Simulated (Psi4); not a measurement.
# Single-point calculation of CuPClF₃

- system: CuPClF₃
- method: PBE/def2-TZVPP, RKS, dispersion D4 (Psi4 1.11)

The geometry was optimised with PBE0/def2-TZVP.

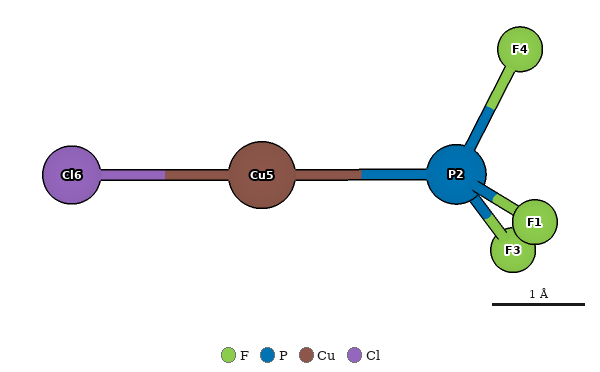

**Figure 1.** The input geometry (ball-and-stick view, seen on its broad side; atoms are numbered from 1 in the order of the input). Sticks mark near contacts. Bond lengths as drawn: Cl–Cu 2.08 Å, Cu–P 2.12 Å and F–P 1.55 Å.

Input (calc.py)
```python
import psi4

psi4.set_memory(3300000000)
psi4.set_num_threads(2)
psi4.set_output_file('output.dat', False)

with open('clcuf3p.xyz') as f:
    atoms = ''.join(f.readlines()[2:])
m = psi4.geometry('0 1\n' + atoms + 'symmetry c1')

psi4.set_options({
    'basis': 'def2-TZVPP',
    'scf_type': 'df',
    'dft_radial_points': 99,
    'dft_spherical_points': 590,
})

result = psi4.energy('pbe-d4')
print(f'total energy {result:.8f} hartree = {result * 27.211386:.5f} eV')
```

File clcuf3p.xyz
```
6
ClCuF3P
F      0.631220    -0.770100     1.657520
P      0.364590    -0.500700     0.158670
F     -0.058250    -1.918100    -0.291280
F      1.818330    -0.481120    -0.367110
Cu    -0.895640     1.131160    -0.354410
Cl    -2.121200     2.733120    -0.857820
```

Machine: 2 threads of Intel Xeon @ 2.50GHz (Skylake/Cascade Lake), 96 GiB of memory available, shared host.

Launched with:
```bash
python calc.py
```

What the program printed
```
Psi4 1.11 release

   => Loading Basis Set <=

    Name: DEF2-TZVPP
    Role: ORBITAL
    Keyword: BASIS

   => PBE-D4(BJ,EEQ)ATM: Empirical Dispersion <=

        a1 =       0.385750
        a2 =       4.806885
       alp =      16.000000
        s6 =       1.000000
        s8 =       0.959481
        s9 =       1.000000
        ga =       3.000000
        gc =       2.000000
        wf =       6.000000

         ---------------------------------------------------------
                                   SCF
                              RKS Reference
                        2 Threads,   3147 MiB Core
         ---------------------------------------------------------

  ==> Geometry <==

    Molecular point group: c1
    Full point group: C1

    Geometry (in Angstrom), charge = 0, multiplicity = 1:

       Center              X                  Y                   Z               Mass
    ------------   -----------------  -----------------  -----------------  -----------------
         F            1.028355706144    -1.259894993280     1.810335260893    18.998403162730
         P            0.761725706144    -0.990494993280     0.311485260893    30.973761998420
         F            0.338885706144    -2.407894993280    -0.138464739107    18.998403162730
         F            2.215465706144    -0.970914993280    -0.214294739107    18.998403162730
         CU          -0.498504293856     0.641365006720    -0.201594739107    62.929597720000
         CL          -1.724064293856     2.243325006720    -0.705004739107    34.968852682000

  Running in c1 symmetry.

  Rotational constants: A =      0.15868  B =      0.02491  C =      0.02490 [cm^-1]
  Rotational constants: A =   4757.22497  B =    746.64401  C =    746.63008 [MHz]
  Nuclear repulsion =  637.537907692348085

  Charge       = 0
  Multiplicity = 1
  Electrons    = 88
  Nalpha       = 44
  Nbeta        = 44

  ==> Algorithm <==

  SCF Algorithm Type is DF.
  DIIS enabled.
  MOM disabled.
  Fractional occupation disabled.
  Guess Type is SAD.
  Energy threshold   = 1.00e-06
  Density threshold  = 1.00e-06
  Integral threshold = 1.00e-12

  ==> Primary Basis <==

  Basis Set: DEF2-TZVPP
    Blend: DEF2-TZVPP
    Number of shells: 79
    Number of basis functions: 241
    Number of Cartesian functions: 284
    Spherical Harmonics?: true
    Max angular momentum: 4

  ==> DFT Potential <==

   => LibXC <=

    Version 7.1.2

   => Composite Functional: PBE-D4BJEEQATM <=

    PBE GGA Exchange-Correlation Functional

    Deriv               =              1
    GGA                 =           TRUE
    Meta                =          FALSE

    Exchange Hybrid     =          FALSE
    MP2 Hybrid          =          FALSE

   => Exchange Functionals <=

    1.0000     XC_GGA_X_PBE

   => Correlation Functionals <=

    1.0000     XC_GGA_C_PBE

   => LibXC Density Thresholds  <==

    XC_GGA_C_PBE:  1.00E-12
    XC_GGA_X_PBE:  1.00E-15

   => Molecular Quadrature <=

    Radial Scheme          =       TREUTLER
    Pruning Scheme         =           NONE
    Nuclear Scheme         =       TREUTLER

    Blocking Scheme        =         OCTREE
    BS radius alpha        =              1
    Pruning alpha          =              1
    Radial Points          =             99
    Spherical Points       =            590
    Total Points           =         335245
    Total Blocks           =           2508
    Max Points             =            256
    Max Functions          =            209
    Weights Tolerance      =       1.00E-15

   => Loading Basis Set <=

    Name: (DEF2-TZVPP AUX)
    Role: JKFIT
    Keyword: DF_BASIS_SCF

  ==> Integral Setup <==

  DFHelper Memory: AOs need 0.291 GiB; user supplied 1.101 GiB.
  SCF_SUBTYPE=INCORE selected. In-core MEM_DF algorithm will be used.
  Using in-core AOs.

  ==> MemDFJK: Density-Fitted J/K Matrices <==

    J tasked:                   Yes
    K tasked:                    No
    wK tasked:                   No
    Memory [MiB]:              1127
    Algorithm:                 Core
    Schwarz Cutoff:           1E-12
    Mask sparsity (%):      17.1657
    Fitting Condition:        1E-10

   => Auxiliary Basis Set <=

  Basis Set: (DEF2-TZVPP AUX)
    Blend: DEF2-UNIVERSAL-JKFIT
    Number of shells: 209
    Number of basis functions: 751
    Number of Cartesian functions: 966
    Spherical Harmonics?: true
    Max angular momentum: 6

  Cached 100.0% of DFT collocation blocks in 1.204 [GiB].

  Minimum eigenvalue in the overlap matrix is 1.2805748058E-03.
  Reciprocal condition number of the overlap matrix is 2.4795387645E-04.
    Using symmetric orthogonalization.

  ==> Pre-Iterations <==

  SCF Guess: Superposition of Atomic Densities via on-the-fly atomic UHF (no occupation information).

   -------------------------
    Irrep   Nso     Nmo
   -------------------------
     A        241     241
   -------------------------
    Total     241     241
   -------------------------

  ==> Iterations <==

                           Total Energy        Delta E     RMS |[F,P]|

   @DF-RKS iter SAD: -2739.30645540833484   -2.73931e+03   0.00000e+00
   @DF-RKS iter   1: -2737.05639532006944    2.25006e+00   1.94516e-02 DIIS/ADIIS
   @DF-RKS iter   2: -2690.52069879052942    4.65357e+01   4.31712e-02 DIIS/ADIIS
   @DF-RKS iter   3: -2737.70542712543738   -4.71847e+01   1.14031e-02 DIIS/ADIIS
   @DF-RKS iter   4: -2729.10599581648239    8.59943e+00   2.25797e-02 DIIS/ADIIS
   @DF-RKS iter   5: -2740.80257859225139   -1.16966e+01   4.00743e-03 DIIS/ADIIS
   @DF-RKS iter   6: -2737.95789107690007    2.84469e+00   9.17220e-03 DIIS/ADIIS
   @DF-RKS iter   7: -2741.00704156405209   -3.04915e+00   2.78947e-03 DIIS/ADIIS
   @DF-RKS iter   8: -2741.10519844323699   -9.81569e-02   6.01372e-04 DIIS/ADIIS
   @DF-RKS iter   9: -2741.11394402445103   -8.74558e-03   3.18909e-04 DIIS/ADIIS
   @DF-RKS iter  10: -2741.11555185783527   -1.60783e-03   1.06345e-04 DIIS/ADIIS
   @DF-RKS iter  11: -2741.11577862065178   -2.26763e-04   3.25585e-05 DIIS
   @DF-RKS iter  12: -2741.11579469242588   -1.60718e-05   2.06358e-05 DIIS
   @DF-RKS iter  13: -2741.11580182487160   -7.13245e-06   7.03633e-06 DIIS
   @DF-RKS iter  14: -2741.11580279416285   -9.69291e-07   1.76045e-06 DIIS
   @DF-RKS iter  15: -2741.11580283555713   -4.13943e-08   2.21727e-07 DIIS
  Energy and wave function converged.

  ==> Post-Iterations <==

   Electrons on quadrature grid:
      Ntotal   =   88.0000005296 ; deviation = 5.296e-07

    Orbital Energies [Eh]
    ---------------------

    Doubly Occupied:

       1A   -321.574682     2A   -100.611962     3A    -76.501849
       4A    -38.353724     5A    -33.647512     6A    -33.642071
       7A    -33.642062     8A    -24.345397     9A    -24.345373
      10A    -24.345289    11A     -9.125846    12A     -6.944838
      13A     -6.941173    14A     -6.941171    15A     -6.487698
      16A     -4.706217    17A     -4.706216    18A     -4.699540
      19A     -4.177277    20A     -2.720074    21A     -2.707046
      22A     -2.707030    23A     -1.235061    24A     -1.182796
      25A     -1.182753    26A     -0.693681    27A     -0.661513
      28A     -0.556237    29A     -0.556213    30A     -0.530041
      31A     -0.482081    32A     -0.482054    33A     -0.444540
      34A     -0.444515    35A     -0.428050    36A     -0.396153
      37A     -0.309160    38A     -0.303380    39A     -0.303360
      40A     -0.272191    41A     -0.272186    42A     -0.254079
      43A     -0.238958    44A     -0.238946

    Virtual:

      45A     -0.097351    46A     -0.097288    47A     -0.036397
      48A      0.013556    49A      0.056453    50A      0.056634
      51A      0.100067    52A      0.136689    53A      0.136752
      54A      0.138366    55A      0.169966    56A      0.169972
      57A      0.176770    58A      0.231820    59A      0.231871
      60A      0.245740    61A      0.294588    62A      0.321611
      63A      0.321725    64A      0.347796    65A      0.347798
      66A      0.376908    67A      0.399960    68A      0.400225
      69A      0.434939    70A      0.435091    71A      0.458566
      72A      0.481363    73A      0.481690    74A      0.502212
      75A      0.522567    76A      0.522657    77A      0.527874
      78A      0.579982    79A      0.584328    80A      0.584403
      81A      0.654928    82A      0.655034    83A      0.705137
      84A      0.705563    85A      0.730866    86A      0.806415
      87A      0.806535    88A      0.807418    89A      0.885041
      90A      0.885548    91A      0.901927    92A      0.902266
      93A      0.934415    94A      1.032428    95A      1.056437
      96A      1.056712    97A      1.085368    98A      1.188979
      99A      1.231508   100A      1.231936   101A      1.303371
     102A      1.336972   103A      1.338036   104A      1.374405
     105A      1.420012   106A      1.420778   107A      1.670454
     108A      1.689747   109A      1.689763   110A      1.793834
     111A      1.793944   112A      1.808272   113A      1.812952
     114A      1.813053   115A      1.845206   116A      1.860094
     117A      1.860627   118A      1.994738   119A      2.000404
     120A      2.000747   121A      2.042339   122A      2.042433
     123A      2.042526   124A      2.042526   125A      2.081119
     126A      2.137284   127A      2.199424   128A      2.199651
     129A      2.234464   130A      2.234592   131A      2.368782
     132A      2.379288   133A      2.379414   134A      2.387639
     135A      2.435040   136A      2.435162   137A      2.458268
     138A      2.534821   139A      2.534889   140A      2.642152
     141A      2.835477   142A      2.835701   143A      3.053468
     144A      3.072118   145A      3.125790   146A      3.125815
     147A      3.229520   148A      3.230152   149A      3.246847
     150A      3.282243   151A      3.283265   152A      3.296087
     153A      3.296146   154A      3.367666   155A      3.467945
     156A      3.468187   157A      3.476706   158A      3.493327
     159A      3.493460   160A      3.633922   161A      3.634281
     162A      3.640206   163A      3.640623   164A      3.839595
     165A      3.901741   166A      3.902643   167A      3.960745
     168A      4.184064   169A      5.405950   170A      5.406190
     171A      5.525038   172A      5.948783   173A      5.948845
     174A      6.435192   175A      6.435230   176A      6.498044
     177A      6.589383   178A      6.609974   179A      6.610063
     180A      6.632578   181A      6.635126   182A      6.635152
     183A      6.635567   184A      6.635622   185A      6.641590
     186A      6.657143   187A      6.657252   188A      6.734376
     189A      6.755016   190A      6.857169   191A      6.857228
     192A      6.868528   193A      6.962449   194A      6.962684
     195A      7.671046   196A      7.828956   197A      7.829150
     198A      7.927077   199A      7.927096   200A      8.013573
     201A      8.013592   202A      8.022449   203A      8.022531
     204A      8.046092   205A      8.083267   206A      8.113874
     207A      8.114143   208A      8.139436   209A      8.297150
     210A      8.317320   211A      8.317351   212A      8.469928
     213A      8.537569   214A      8.579927   215A      8.580204
     216A      9.054234   217A      9.054411   218A     10.585285
     219A     10.585294   220A     10.877962   221A     12.693988
     222A     12.693997   223A     12.696488   224A     12.696497
     225A     12.698083   226A     12.698083   227A     12.704163
     228A     12.704174   229A     12.718704   230A     12.852926
     231A     12.852941   232A     12.853108   233A     12.853119
     234A     12.902003   235A     12.902015   236A     13.075923
     237A     15.170323   238A     24.933131   239A     56.422176
     240A     56.423420   241A     56.449033

    Final Occupation by Irrep:
              A
    DOCC [    44 ]
    NA   [    44 ]
    NB   [    44 ]

  @DF-RKS Final Energy: -2741.11580283555713

   => Energetics <=

    Nuclear Repulsion Energy =            637.5379076923480852
    One-Electron Energy =               -5081.2935370952764060
    Two-Electron Energy =                1851.9668766840688932
    DFT Exchange-Correlation Energy =    -149.3208223318810610
    Empirical Dispersion Energy =          -0.0062277848164233
    VV10 Nonlocal Energy =                  0.0000000000000000
    Total Energy =                      -2741.1158028355571332

Computation Completed

Properties will be evaluated at   0.000000,   0.000000,   0.000000 [a0]

Properties computed using the SCF density matrix

 Multipole Moments:

 ------------------------------------------------------------------------------------
     Multipole            Electronic (a.u.)      Nuclear  (a.u.)        Total (a.u.)
 ------------------------------------------------------------------------------------

 L = 1.  Multiply by 2.5417464519 to convert [e a0] to [Debye]
 Dipole X            :          1.2236940           -0.1804081            1.0432859
 Dipole Y            :         -1.6094236            0.2463080           -1.3631156
 Dipole Z            :          0.5058261           -0.0772275            0.4285986
 Magnitude           :                                                    1.7692446

 ------------------------------------------------------------------------------------

	total time  =         24 seconds =       0.40 minutes
```

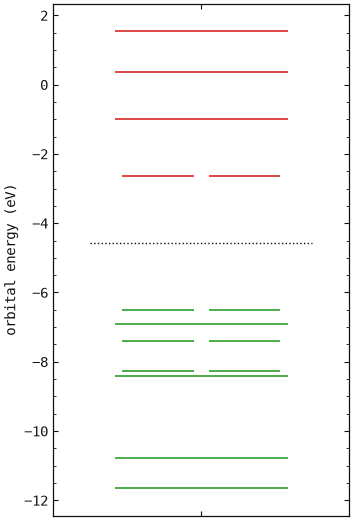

**Figure 2.** Orbital energies near the frontier; the dotted line parts filled from empty levels, and levels within 0.02 eV of each other stand side by side. Highest filled −6.50 eV, lowest empty −2.65 eV, 3.85 eV apart.

Summary

```json
{"quantity": "outcome", "value": "converged"}
{"quantity": "total energy", "value": "−2741.115803 hartree"}
{"quantity": "dispersion energy", "value": "−0.006228 hartree"}
{"quantity": "basis functions", "value": "241"}
{"quantity": "HOMO", "value": "−6.50 eV"}
{"quantity": "LUMO", "value": "−2.65 eV"}
{"quantity": "dipole moment", "value": "4.50 D"}
{"quantity": "wall time", "value": "26 s (CPU time 76 s)"}
{"quantity": "peak memory", "value": "1.8 GiB"}
```
